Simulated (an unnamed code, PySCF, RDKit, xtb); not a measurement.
# Which structure has the formula NaSiNHOF?, part 2 of 2

Task: start from the formula NaSiNHOF, draw up candidate structures, narrow them down in stages, and characterise the one that lies lowest at 298.15 K.

xtb, the unnamed code and PySCF; isolated molecules. The steps go on from the part before.

### 11 c786a at CCSD(T)/def2-SVP

File input.yaml:

```yaml
crystal:
  periodic: [false, false, false]
  atoms:
    - {symbol: F, position_ang: [-1.960797, -0.723215, -1.158115]}
    - {symbol: "N", position_ang: [0.442097, -1.192429, -0.505701]}
    - {symbol: Na, position_ang: [-1.240603, -2.499251, -0.046685]}
    - {symbol: O, position_ang: [-0.336515, 1.313033, -2.035231]}
    - {symbol: Si, position_ang: [-0.416436, -0.028790, -1.296653]}
    - {symbol: H, position_ang: [1.446162, -1.044257, -0.425813]}
basis:
  gaussian: {orbitals: def2-SVP}
correlation: {method: ccsd_t, frozen_orbitals: {H: 0, Na: 1, F: 1, "N": 1, Si: 5, O: 1}}
total_charge: 0
```

Run with:

```sh
$ dft run input.yaml --threads 1 --pin off --max-ram 2610MiB --events-out events.jsonl --progress --plain --runs-dir runs
```

The log of the run, shortened:

```text
Warning: RAYON_NUM_THREADS=1 ignored (pool sized by the plan → 1); use --threads N
Functional definition: HF
  name "HF"
[...]
751 factors; integrals over basis functions are off by at most 7.4e-4 eV
[...]
mean field -18501.07177179 eV, -679.9018471364 hartree, gradient 9.6e-7 eV, S^2 0.000000; 0 other end points of the search recorded, 0 dependent functions left out
9 core orbitals not correlated: weight in the atoms' cores, before any rotation towards them, 1.000 or more for the frozen orbitals, at most 0.000 for the correlated occupied ones
reference -18501.07177179 eV, -679.9018471364 hartree; 16, 16 occupied and 55, 55 virtual orbitals, 751 factors
second order -17.42303872 eV of doubles, -0.00000000 eV of singles
cycle   1  -17.03091805 eV  change    3.9e-1 eV  update   1.3e-1
[...]
cycle  10  -17.62221713 eV  change   -3.6e-5 eV  update   2.4e-5
perturbative correction -0.48630631 eV, -0.0178714274 hartree
Total energy: -18519.18029524 eV, -680.5673230988 hartree
```

It took 14 s on 1 thread of Intel Xeon at 2.50GHz (Skylake/Cascade Lake), shared host.

### 12 Putting it together

Energies in kcal/mol from c193a; G adds the thermal terms to the CCSD(T)/def2-SVP + MP2/def2-TZVPP - MP2/def2-SVP energy. The columns left of the relaxed level are at the tight-binding geometries.

```csv
label,SMILES,spin,GFN2-xTB,HF/STO-3G,r2SCAN-D4/def2-SVP,B3LYP-D3(BJ)/def2-SVP,HF/def2-SVP,MP2/def2-SVP,CCSD(T)/def2-SVP + MP2/def2-TZVPP - MP2/def2-SVP,G,share at equilibrium,T1
c193a,[F][Si]1[NH][Na][O]1 ‡,singlet,0.0,0.0,0.0,0.0,0.0,0.0,0.0,0.0,100.0 %,0.015
c786a,[O][Si]1[NH][Na][F]1 ‡,singlet,0.9,-1.1,8.3,6.9,8.8,6.1,9.7,9.7,< 0.1 %,0.016
c711a,[NH][Si]1[O][Na][F]1 ‡,singlet,0.1,2.2,12.9,10.5,12.3,10.2,12.8,12.2,< 0.1 %,0.016
```

‡ marks the bonded skeleton alone, with all bonds drawn single: no Lewis structure was assigned that passes a check against the bond lengths.

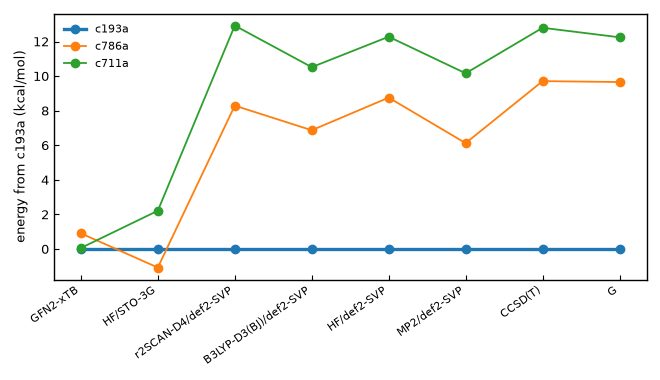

The finalists at each level, measured from c193a.

Lowest found: c193a, `[F][Si]1[NH][Na][O]1` ‡, a singlet of point group Cs. Bond lengths: N2–Na3 2.303 Å, Na3–O4 2.230 Å, F1–Si5 1.618 Å, N2–Si5 1.633 Å, O4–Si5 1.566 Å, N2–H6 1.017 Å. Some angles: N2–Na3–O4 73.9°, Na3–N2–Si5 82.6°, Na3–O4–Si5 86.5°, F1–Si5–N2 123.2°, F1–Si5–O4 119.9°, N2–Si5–O4 116.9°.

```xyz
6

F    -1.6455    0.5956   -1.6692
N    -0.9852   -2.1667   -2.0012
Na    0.7467   -2.7694   -0.6073
O     0.3668   -0.6059   -0.2201
Si   -0.7633   -0.7091   -1.2992
H    -1.6942   -2.3292   -2.7113
```

‡ marks the bonded skeleton alone, with all bonds drawn single: no Lewis structure was assigned that passes a check against the bond lengths.

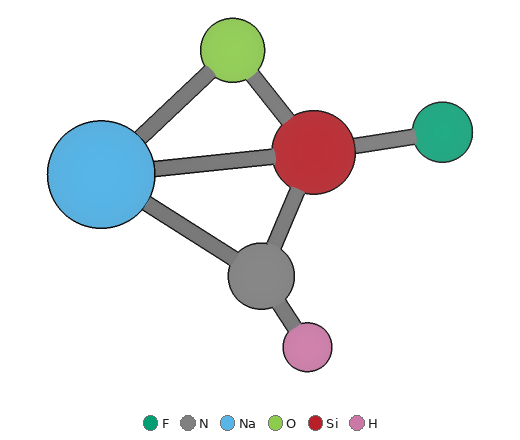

The lowest structure found, seen from a chosen angle (fluorine teal, nitrogen grey, sodium blue, oxygen green, silicon red, hydrogen pink).

### 13 Density, orbitals and dipole (PBE0/def2-TZVPD)

File input.yaml:

```yaml
crystal:
  periodic: [false, false, false]
  atoms:
    - {symbol: F, position_ang: [-1.645477, 0.595567, -1.669174]}
    - {symbol: N, position_ang: [-0.985184, -2.166729, -2.001199]}
    - {symbol: Na, position_ang: [0.746702, -2.769351, -0.607310]}
    - {symbol: O, position_ang: [0.366782, -0.605881, -0.220137]}
    - {symbol: Si, position_ang: [-0.763300, -0.709118, -1.299159]}
    - {symbol: H, position_ang: [-1.694167, -2.329161, -2.711339]}
basis:
  gaussian:
    orbitals: def2-TZVPD
hamiltonian:
  xc: pbe0
output: {forces: true, orbitals: {seedname: orbitals}}
```

Run with:

```sh
$ dft run input.yaml --threads 1 --pin off --max-ram 2610MiB --events-out events.jsonl --progress --plain --runs-dir runs
```

The log of the run, shortened:

```text
Warning: RAYON_NUM_THREADS=1 ignored (pool sized by the plan → 1); use --threads N
Functional definition: PBE0
  name "PBE0"
[...]
1237 factors; their error is unknown
[...]
mean field -18558.68702911 eV, -682.0191687898 hartree, gradient 3.6e-5 eV, S^2 0.000000; 0 other end points of the search recorded, 0 dependent functions left out
[...]
reference -18558.68707716 eV, -682.0191705558 hartree; 25, 25 occupied and 179, 179 virtual orbitals, 1237 factors
[...]
Atom 1 at    -0.985184    -2.166729    -2.001199 Å, force    -0.143427     0.392199     0.001410 eV/Å
Atom 2 at     0.746702    -2.769351    -0.607310 Å, force     0.044843    -0.100418     0.007262 eV/Å
Atom 3 at     0.366782    -0.605881    -0.220137 Å, force    -0.712209     0.038942    -0.644688 eV/Å
Atom 4 at    -0.763300    -0.709118    -1.299159 Å, force     0.030385     0.331157     0.140883 eV/Å
Atom 5 at    -1.694167    -2.329161    -2.711339 Å, force     0.231590     0.107902     0.250539 eV/Å
Dipole moment:     0.535895    -1.116881     0.113952 e Å
```

It took 23 s on 1 thread of Intel Xeon at 2.50GHz (Skylake/Cascade Lake), shared host; peak memory 0.51 GiB.

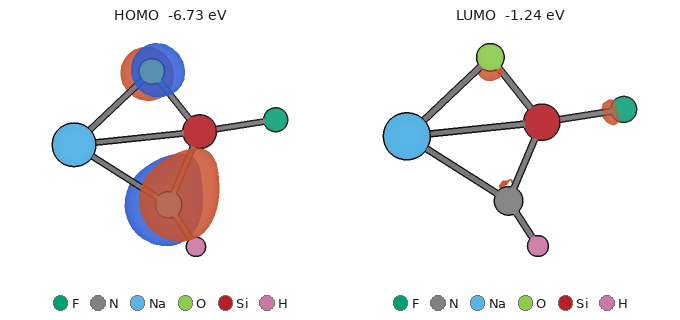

Frontier orbitals of this run, surfaces at ±0.2 Å^-3/2.

### 14 Frequencies after a tight-binding relaxation (GFN2-xTB)

File start.xyz:

```xyz
6
c193a
F     -1.645477     0.595567    -1.669174
N     -0.985184    -2.166729    -2.001199
Na     0.746702    -2.769351    -0.607310
O      0.366782    -0.605881    -0.220137
Si    -0.763300    -0.709118    -1.299159
H     -1.694167    -2.329161    -2.711339
```

Run with:

```sh
$ xtb start.xyz --gfn 2 --ohess tight
```

The log of the run, shortened:

```text
[...]
         ::                     SUMMARY                     ::
         :::::::::::::::::::::::::::::::::::::::::::::::::::::
         :: total energy             -14.317110600856 Eh    ::
         :: gradient norm              0.000198705186 Eh/a0 ::
         :: HOMO-LUMO gap              1.202515722178 eV    ::
         ::.................................................::
         :: SCC energy               -14.414579790718 Eh    ::
         :: -> isotropic ES            0.146958038710 Eh    ::
         :: -> anisotropic ES          0.003624619829 Eh    ::
         :: -> anisotropic XC         -0.006665038862 Eh    ::
         :: -> dispersion             -0.003219081880 Eh    ::
         :: repulsion energy           0.097469189862 Eh    ::
         :: add. restraining           0.000000000000 Eh    ::
         :: total charge              -0.000000000000 e     ::
         :::::::::::::::::::::::::::::::::::::::::::::::::::::
[...]
          | TOTAL ENERGY              -14.317110600862 Eh   |
          | TOTAL ENTHALPY            -14.288182090133 Eh   |
          | TOTAL FREE ENERGY         -14.326211712902 Eh   |
          | GRADIENT NORM               0.000198330892 Eh/α |
[...]
```

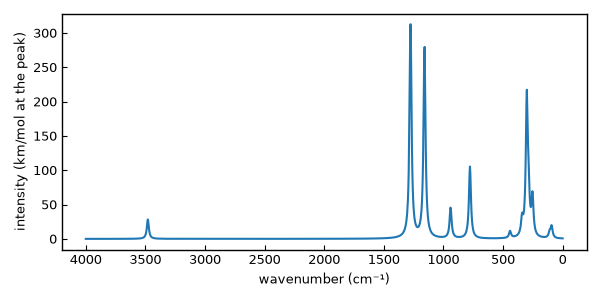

Harmonic infrared spectrum, unscaled, lines broadened by 10 cm⁻¹.

### 15 Electronic excitations (TD-CAM-B3LYP/def2-SVPD)

An in-house driver calls PySCF's response routines at TD-CAM-B3LYP/def2-SVPD; it has no typed input.

The log of the run:

```text
coarse grid: 7104 points
cycle   1  E = -681.6627469255  dE =  4.251e-01  |g| = 1.056e+00  |ddm| = 3.117e+00
cycle   2  E = -681.3205497279  dE =  3.422e-01  |g| = 1.684e+00  |ddm| = 2.975e+00
cycle   3  E = -681.8862230745  dE = -5.657e-01  |g| = 2.088e-01  |ddm| = 1.587e+00
cycle   4  E = -681.8938380457  dE = -7.615e-03  |g| = 6.691e-02  |ddm| = 2.237e-01
cycle   5  E = -681.8947225069  dE = -8.845e-04  |g| = 1.465e-02  |ddm| = 1.032e-01
cycle   6  E = -681.8947606993  dE = -3.819e-05  |g| = 5.978e-03  |ddm| = 1.633e-02
cycle   7  E = -681.8947689886  dE = -8.289e-06  |g| = 6.891e-04  |ddm| = 8.946e-03
final grid: 62416 points
cycle   8  E = -681.9778972248  dE = -1.185e-05  |g| = 3.285e-03  |ddm| = 2.188e-02
cycle   9  E = -681.9778938892  dE =  3.336e-06  |g| = 5.366e-03  |ddm| = 6.988e-03
cycle  10  E = -681.9778993657  dE = -5.476e-06  |g| = 2.594e-04  |ddm| = 4.070e-03
cycle  11  E = -681.9778993776  dE = -1.194e-08  |g| = 1.770e-04  |ddm| = 4.861e-04
cycle  12  E = -681.9778993836  dE = -5.913e-09  |g| = 3.834e-05  |ddm| = 1.440e-04
cycle  13  E = -681.9778993841  dE = -5.105e-10  |g| = 7.349e-06  |ddm| = 8.238e-05
converged SCF energy = -681.9778993841

Static polarisability (au): isotropic 42.903, principal 36.149 44.857 47.702

Singlet excitations
state   eV       nm        f      main configurations
  1   4.5182    274.4   0.01143   H->L 0.74, H->L+1 0.21
  2   5.4161    228.9   0.01406   H-1->L 0.77, H-1->L+1 0.18
  3   5.4607    227.0   0.00217   H->L+1 0.58, H->L 0.22, H->L+4 0.16
  4   6.0845    203.8   0.09861   H-2->L 0.71, H-2->L+1 0.19
  5   6.3390    195.6   0.00380   H-1->L+1 0.46, H-1->L 0.14, H->L+2 0.14
  6   6.3723    194.6   0.07791   H->L+3 0.47, H-3->L 0.38
  7   6.4737    191.5   0.01220   H->L+2 0.78, H->L+5 0.10
  8   6.7253    184.4   0.01119   H->L+3 0.41, H-3->L 0.40, H-3->L+1 0.09

Triplet excitations (Tamm-Dancoff, eV): 4.2676 5.2143 5.3115
```

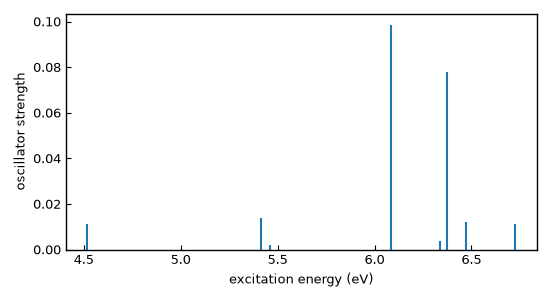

Vertical excitations as sticks.

The roots found:

```csv
excited state,energy (eV),strength
1,4.518,0.0114
2,5.416,0.0141
3,5.461,0.0022
4,6.085,0.0986
5,6.339,0.0038
6,6.372,0.0779
7,6.474,0.0122
8,6.725,0.0112
```

### 16 NMR shieldings (GIAO PBE0/pcSseg-1)

An in-house driver calls PySCF's response routines at GIAO PBE0/pcSseg-1; it has no typed input.

The log of the run:

```text
coarse grid: 7104 points
cycle   1  E = -681.5693433499  dE =  5.016e-01  |g| = 1.120e+00  |ddm| = 2.407e+00
cycle   2  E = -680.9302716662  dE =  6.391e-01  |g| = 2.056e+00  |ddm| = 2.120e+00
cycle   3  E = -681.7842991244  dE = -8.540e-01  |g| = 3.684e-01  |ddm| = 1.635e+00
cycle   4  E = -681.8094149091  dE = -2.512e-02  |g| = 9.936e-02  |ddm| = 2.752e-01
cycle   5  E = -681.8110219526  dE = -1.607e-03  |g| = 4.805e-02  |ddm| = 8.866e-02
cycle   6  E = -681.8114442155  dE = -4.223e-04  |g| = 9.019e-03  |ddm| = 3.273e-02
cycle   7  E = -681.8114604719  dE = -1.626e-05  |g| = 2.312e-03  |ddm| = 8.174e-03
cycle   8  E = -681.8114615491  dE = -1.077e-06  |g| = 1.568e-04  |ddm| = 1.964e-03
final grid: 62416 points
cycle   9  E = -681.8554179689  dE = -5.104e-06  |g| = 1.088e-02  |ddm| = 1.190e-02
cycle  10  E = -681.8553429078  dE =  7.506e-05  |g| = 2.222e-02  |ddm| = 1.952e-02
cycle  11  E = -681.8554392814  dE = -9.637e-05  |g| = 1.104e-03  |ddm| = 1.406e-02
cycle  12  E = -681.8554394706  dE = -1.892e-07  |g| = 2.035e-04  |ddm| = 6.472e-04
cycle  13  E = -681.8554394757  dE = -5.056e-09  |g| = 1.168e-04  |ddm| = 1.862e-04
cycle  14  E = -681.8554394783  dE = -2.678e-09  |g| = 1.619e-05  |ddm| = 8.290e-05
cycle  15  E = -681.8554394784  dE = -5.866e-11  |g| = 2.506e-06  |ddm| = 1.338e-05
converged SCF energy = -681.8554394784

GIAO shielding tensors (ppm)
atom      isotropic    diamagn.    paramagn.     s11        s22        s33       span
  0 F      295.011     472.062    -177.051    221.729    266.412    396.893    175.164
  1 N      239.839     322.479     -82.640    203.384    225.251    290.882     87.498
  2 Na     564.138     627.765     -63.626    540.601    572.259    579.556     38.955
  3 O      237.409     389.010    -151.601    159.040    199.872    353.315    194.275
  4 Si     342.800     882.150    -539.350    223.948    271.579    532.872    308.924
  5 H       31.120      30.756       0.363     24.188     25.366     43.806     19.618
```

Isotropic shieldings (absolute, not shifts):

```csv
atoms,shielding (ppm)
F1,295.0
N2,239.8
Na3,564.1
O4,237.4
Si5,342.8
H6,31.12
```

### 17 The cation at the same geometry (PBE0/def2-TZVPD)

File input.yaml:

```yaml
crystal:
  periodic: [false, false, false]
  atoms:
    - symbol: F
      position_ang: [-1.645477, 0.595567, -1.669174]
    - symbol: N
      position_ang: [-0.985184, -2.166729, -2.001199]
    - symbol: Na
      position_ang: [0.746702, -2.769351, -0.607310]
    - symbol: O
      position_ang: [0.366782, -0.605881, -0.220137]
    - symbol: Si
      position_ang: [-0.763300, -0.709118, -1.299159]
    - symbol: H
      position_ang: [-1.694167, -2.329161, -2.711339]
basis:
  gaussian: {orbitals: def2-TZVPD}
magnetization: {spin_polarized: true, initial_magnetization: 1}
total_charge: 1
hamiltonian: {xc: pbe0}
```

Run with:

```sh
$ dft run input.yaml --threads 1 --pin off --max-ram 2610MiB --events-out events.jsonl --progress --plain --runs-dir runs
```

The log of the run, shortened:

```text
Warning: RAYON_NUM_THREADS=1 ignored (pool sized by the plan → 1); use --threads N
[... 2 set-up lines as earlier in the session ...]
[...]
1237 factors; their error is unknown
[...]
mean field -18549.79073914 eV, -681.6922361636 hartree, gradient 3.9e-5 eV, S^2 0.773302; 4 other end points of the search recorded, 0 dependent functions left out
reference -18549.79077942 eV, -681.6922376439 hartree; 25, 24 occupied and 179, 180 virtual orbitals, 1237 factors
Total energy: -18549.79077942 eV, -681.6922376439 hartree
```

It took 53 s on 1 thread of Intel Xeon at 2.50GHz (Skylake/Cascade Lake), shared host; peak memory 0.61 GiB.

Difference from the parent: 8.90 eV.

### 18 The anion at the same geometry (PBE0/def2-TZVPD)

File input.yaml:

```yaml
crystal:
  periodic: [false, false, false]
  atoms:
    - {symbol: F, position_ang: [-1.645477, 0.595567, -1.669174]}
    - {symbol: "N", position_ang: [-0.985184, -2.166729, -2.001199]}
    - {symbol: Na, position_ang: [0.746702, -2.769351, -0.607310]}
    - {symbol: O, position_ang: [0.366782, -0.605881, -0.220137]}
    - {symbol: Si, position_ang: [-0.763300, -0.709118, -1.299159]}
    - {symbol: H, position_ang: [-1.694167, -2.329161, -2.711339]}
basis:
  gaussian: {orbitals: def2-TZVPD}
total_charge: -1
magnetization: {spin_polarized: true, initial_magnetization: 1}
hamiltonian: {xc: pbe0}
scf: {lower_state_search: off}
```

Run with:

```sh
$ dft run input.yaml --threads 1 --pin off --max-ram 2610MiB --events-out events.jsonl --progress --plain --runs-dir runs
```

The log of the run, shortened:

```text
Warning: RAYON_NUM_THREADS=1 ignored (pool sized by the plan → 1); use --threads N
[... 2 set-up lines as earlier in the session ...]
[...]
1237 factors; their error is unknown
[...]
mean field -18559.10146056 eV, -682.0343988649 hartree, gradient 4.6e-6 eV, S^2 0.750218; 0 other end points of the search recorded, 0 dependent functions left out
reference -18559.10155031 eV, -682.0344021631 hartree; 26, 25 occupied and 178, 179 virtual orbitals, 1237 factors
Total energy: -18559.10155031 eV, -682.0344021631 hartree
Checks for a lower state left out: stability, starts, cluster_reference, orbital_swaps, neighbouring_geometries, increment
```

It took 23 s on 1 thread of Intel Xeon at 2.50GHz (Skylake/Cascade Lake), shared host; peak memory 0.54 GiB.

Parent less the species with the added electron: 0.41 eV.

### 19 The triplet at the same geometry (PBE0/def2-TZVPD)

File input.yaml:

```yaml
crystal:
  periodic: [false, false, false]
  atoms:
    - {symbol: F, position_ang: [-1.645477, 0.595567, -1.669174]}
    - {symbol: N, position_ang: [-0.985184, -2.166729, -2.001199]}
    - {symbol: Na, position_ang: [0.746702, -2.769351, -0.607310]}
    - {symbol: O, position_ang: [0.366782, -0.605881, -0.220137]}
    - {symbol: Si, position_ang: [-0.763300, -0.709118, -1.299159]}
    - {symbol: H, position_ang: [-1.694167, -2.329161, -2.711339]}
basis:
  gaussian:
    orbitals: def2-TZVPD
magnetization:
  spin_polarized: true
  initial_magnetization: 2
hamiltonian:
  xc: pbe0
```

Run with:

```sh
$ dft run input.yaml --threads 1 --pin off --max-ram 2610MiB --events-out events.jsonl --progress --plain --runs-dir runs
```

The log of the run, shortened:

```text
Warning: RAYON_NUM_THREADS=1 ignored (pool sized by the plan → 1); use --threads N
[... 2 set-up lines as earlier in the session ...]
[...]
1237 factors; their error is unknown
[...]
mean field -18554.63846858 eV, -681.8703869347 hartree, gradient 4.0e-5 eV, S^2 2.008819; 6 other end points of the search recorded, 0 dependent functions left out
reference -18554.63852212 eV, -681.8703889020 hartree; 26, 24 occupied and 178, 180 virtual orbitals, 1237 factors
Total energy: -18554.63852212 eV, -681.8703889020 hartree
```

It took 63 s on 1 thread of Intel Xeon at 2.50GHz (Skylake/Cascade Lake), shared host; peak memory 0.62 GiB.

It lies 4.05 eV above the singlet.

### 20 Stability of the closed-shell solution (PBE0/def2-SVP)

File input.xyz:

```xyz
6

F     -1.645477     0.595567    -1.669174
N     -0.985184    -2.166729    -2.001199
Na     0.746702    -2.769351    -0.607310
O      0.366782    -0.605881    -0.220137
Si    -0.763300    -0.709118    -1.299159
H     -1.694167    -2.329161    -2.711339
```

File calc.py:

```python
from pyscf import gto, dft

mol = gto.M(
    atom='input.xyz',
    basis='def2-svp',
    verbose=3,
    max_memory=1860,
    spin=0,
)

mf = dft.RKS(mol, xc='pbe0')
mf = mf.density_fit(auxbasis='def2-universal-jkfit')
mf.grids.level = 3
mf.max_cycle = 100
mf.kernel()
if not mf.converged:
    mf = mf.newton().run(mf.mo_coeff, mf.mo_occ)

etot = mf.e_tot
print('E = %.10f Eh' % etot)
mo_i, mo_e, stable_i, stable_e = mf.stability(internal=True, external=True, return_status=True)
print('stable: internal', stable_i, 'external', stable_e)
```

Run with:

```sh
$ OMP_NUM_THREADS=1 python calc.py
```

The log of the run:

```text
converged SCF energy = -681.551513559535
E = -681.5515135595 Eh
<class 'pyscf.df.df_jk.DFRKS'> wavefunction is stable in the internal stability analysis
<class 'pyscf.df.df_jk.DFRKS'> wavefunction is stable in the real -> complex stability analysis
<class 'pyscf.df.df_jk.DFRKS'> wavefunction is stable in the RHF/RKS -> UHF/UKS stability analysis
stable: internal True external True
```

### 21 Summary of results

What follows sums up all 2 parts.

| quantity | value |
| --- | --- |
| lowest structure found | [F][Si]1[NH][Na][O]1 ‡, singlet, Cs |
| next finalist | [O][Si]1[NH][Na][F]1 ‡, singlet, 9.7 kcal/mol higher in G |
| share at equilibrium, among the finalists | 100.0 % |
| funnel | 73 starts, 37 minima at GFN2-xTB, 10 screening runs, 4 relaxed, 3 ranked |
| harmonic wavenumbers, lowest and highest (B3LYP-D3(BJ)/def2-SVP) | 107 and 3608 cm⁻¹ |
| rotational constants, same geometry | 0.276, 0.08379, 0.06428 cm⁻¹ |
| dipole moment (PBE0/def2-TZVPD) | 5.98 D |
| HOMO energy (PBE0/def2-TZVPD) | -6.73 eV |
| LUMO energy (PBE0/def2-TZVPD) | -1.24 eV |
| HOMO–LUMO gap (PBE0/def2-TZVPD) | 5.49 eV |
| lowest excitation (TD-CAM-B3LYP/def2-SVPD) | 4.52 eV (f = 0.011) |
| strongest of the states computed, same level | 6.08 eV (f = 0.099) |
| lowest triplet excitation, same level, Tamm-Dancoff | 4.27 eV |
| vertical ionisation energy | 8.90 eV |
| vertical electron affinity | 0.41 eV |
| vertical triplet less singlet | +4.05 eV |

**Reading.** `[F][Si]1[NH][Na][O]1` ‡ comes out lowest. The next finalist is drawn with the same bonds, or is the same ion pair with the metal elsewhere. GFN2-xTB, r2SCAN-D4/def2-SVP, B3LYP-D3(BJ)/def2-SVP, HF/def2-SVP and MP2/def2-SVP already put its bonding pattern lowest among the structures in one piece; HF/STO-3G favours the singlet [O][Si]1[NH][Na][F]1 ‡. The search is not exhaustive (a finite list of starts, one conformer a finalist), so a lower isomer can't be ruled out. Patterns outside the rules of the enumeration were met only by chance. Bonds to the alkali or alkaline-earth atom are largely ionic, and its place along soft bends is ill-defined. The lowest isomer need not be the one that is made and kept in a bottle, which depends on barriers.

‡ marks the bonded skeleton alone, with all bonds drawn single: no Lewis structure was assigned that passes a check against the bond lengths.
